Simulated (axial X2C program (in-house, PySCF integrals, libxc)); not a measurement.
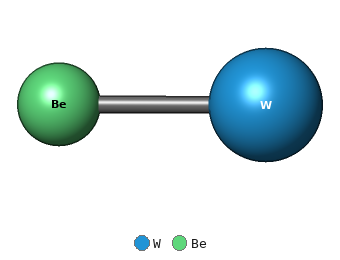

Fig. 1: The molecule at the reference distance of 2.335 Å.

## Relativistic diatomic calculation, with input and output: WBe

WBe, single determinant with Ω = 2 (not the lowest found). Computed at this level: PBE0, two-component X2C with atomic mean-field Coulomb and Gaunt terms, W dyall-cv3z, Be dyall-cv3z (cores contracted) (axial X2C program (in-house, PySCF integrals, libxc)).

**Summary**

- outcome: converged
- bond length rₑ: 2.315 Å
- ωₑ: 467.5 cm⁻¹
- energy at the minimum: −16156.90003 hartree
- depth below the fragments: 0.95 eV
- hardware: 1 thread of Arm Neoverse V2, 24 GiB of memory available, shared host
- wall time: 24 s
- peak memory: 0.6 GiB

**Remarks**

To bear in mind: 5 of the 10 points asked for were kept.

**Input file**
```
{"zs": [74, 4], "q": 0, "bas": ["dyall-cv3z", "dyall-cv3z"], "levels": ["PBE0", "HF", "B3LYP"], "cc": true, "r0": 2.39, "thr": -1.0, "nmax": 90, "npts": 10, "nst": 2, "ntry": 6}
```

The line is the task of a batch: nuclear charges, charge, bases, the levels to run, a first guess of the distance and further settings. This report covers PBE0 with spin-orbit coupling. The log is that of the reference distance 2.335 Å.

Launched within a batch (the task file carries these settings):
```bash
python <driver script> task.json out
```

**Log**
```
two-component X2C + atomic mean field  PBE0
basis functions 239  fitting functions 1141  grid points 5081
iter        total energy     max residual
   1     -16152.879490514     7.79e+01
   2     -16154.579278714     6.25e+01
   3     -16155.196913981     4.74e+01
   4     -16156.315959652     3.32e+01
   5     -16156.665182520     5.81e+00
   6     -16156.784904804     7.63e+00
   7     -16156.832141524     6.91e+00
   8     -16156.855378165     2.93e+00
   9     -16156.873963589     1.88e+00
  10     -16156.882287733     1.18e+00
  11     -16156.885342553     1.83e+00
  12     -16156.889265496     4.03e-01
  13     -16156.892282476     6.54e-01
  14     -16156.895069797     1.44e+00
  15     -16156.897019750     1.54e-01
  16     -16156.898199694     4.48e-01
  17     -16156.899126492     5.64e-01
  18     -16156.899575251     2.01e-01
  19     -16156.899743207     1.38e-01
  20     -16156.899819579     1.17e-01
  21     -16156.899866015     3.99e-02
  22     -16156.899895718     4.55e-02
  23     -16156.899922375     7.08e-02
  24     -16156.899947756     3.91e-02
  25     -16156.899963726     1.56e-02
  26     -16156.899971295     1.33e-02
  27     -16156.899974862     4.79e-03
  28     -16156.899976182     6.62e-03
  29     -16156.899976704     8.51e-03
  30     -16156.899976892     4.57e-03
  31     -16156.899976973     2.04e-03
  32     -16156.899977024     1.49e-03
  33     -16156.899977053     9.61e-04
  34     -16156.899977070     1.20e-03
  35     -16156.899977078     1.25e-03
  36     -16156.899977081     1.41e-03
  37     -16156.899977084     2.91e-04
  38     -16156.899977085     3.25e-04
  39     -16156.899977086     3.68e-04
  40     -16156.899977086     9.42e-05
  41     -16156.899977087     9.67e-05
  42     -16156.899977087     6.32e-05
  43     -16156.899977087     4.25e-05
  44     -16156.899977087     1.63e-05
converged
one-electron -22289.18348015  Coulomb 6410.52886093  exact exchange -81.52243303  xc functional -249.79755012  nuclear repulsion 67.08199333  atomic mean-field constant -14.00736804
```

**The points of the curve**

```csv
R (Å),E (hartree),"dipole (D; origin at the first atom, positive when the second is positive)",highest filled (eV),lowest empty (eV)
2.195,−16156.897893,−1.47,−4.62,−2.35
2.265,−16156.899688,−1.37,−4.64,−2.39
2.335,−16156.899977,−1.26,−4.67,−2.43
2.417,−16156.898869,−1.13,−4.69,−2.48
2.498,−16156.896594,−1.01,−4.71,−2.53
```

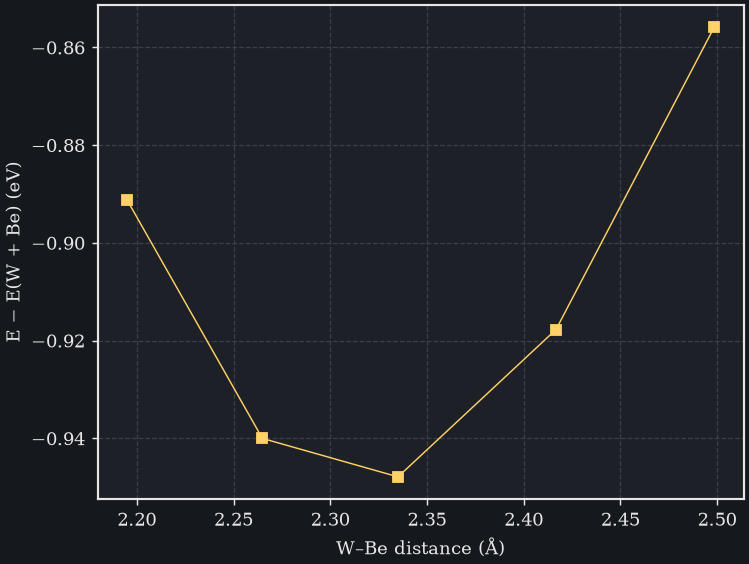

Fig. 2: Energy at 5 bond lengths, for one set of occupations held fixed; the line joins the points. A polynomial of degree 3 through 5 points gives rₑ = 2.315 Å, ωₑ = 467.5 cm⁻¹ and Bₑ = 0.3661 cm⁻¹. The minimum lies 0.95 eV below W + Be, each computed as one determinant at the same level.

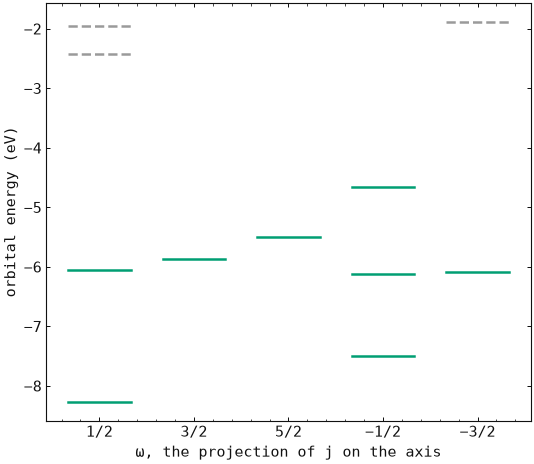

Fig. 3: Orbital energies near the frontier at 2.33 Å, filled (solid) and empty (dashed). The highest filled spinor (−1/2; 53 % Be p, 17 % W s) lies at −4.67 eV, the lowest empty one (1/2; 41 % W p, 20 % Be s) at −2.43 eV.
